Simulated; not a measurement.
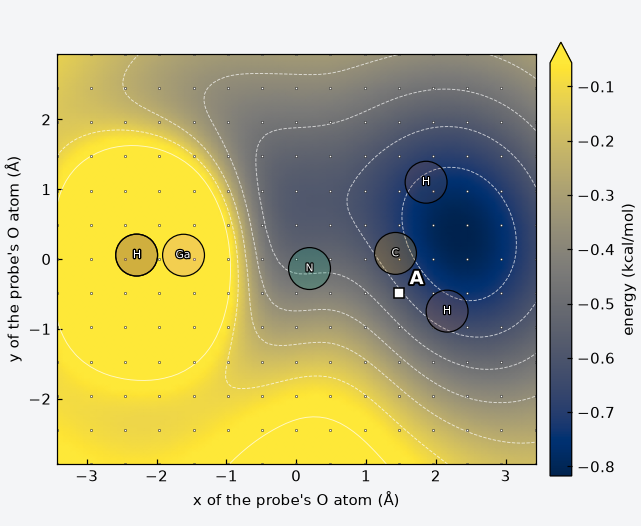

CH₄GaN (SMILES C=[N][GaH2]) with the probe H2O. The probe is moved over a plane parallel to the molecule's main plane, 3.70 Å above it. First axis: x of the probe's O atom. Second axis: y of the probe's O atom. Nothing is relaxed (molecule and probe rigid, the probe upright with O nearest the plane). Grid: 15 × 13 points. Energies are in kcal/mol, from molecule and probe far apart, each relaxed in its own basis (no counterpoise correction). All numbers below come from an electronic-structure code, RKS B3LYP-D4/def2-SVPD.

The picture shows a smooth colour map with a few white contour lines, dots at the grid points, labelled circles for the molecule's atoms, projected on the plane, one colour for all values above the top of the scale, the point A. Between grid points the surface is interpolated.

> Is A at rest? If not, where is it pushed?

A, at x of the probe's O atom = 1.47 Å, y of the probe's O atom = −0.49 Å, is not a stationary point. The computed force is 0.014 eV/Å in the plane, pointing up and right in the picture (components 0.011 and 0.009 eV/Å).

Timing: the run behind this (10 atoms in its input) took 52 min (wall time) on one thread of Arm Neoverse N1. The command was `dft run input.yaml --threads 1 --pin off --max-ram 2560MiB --backend cpu --events-out ev --progress --plain --runs-dir out`. The host was shared with other jobs. The program was a development build.
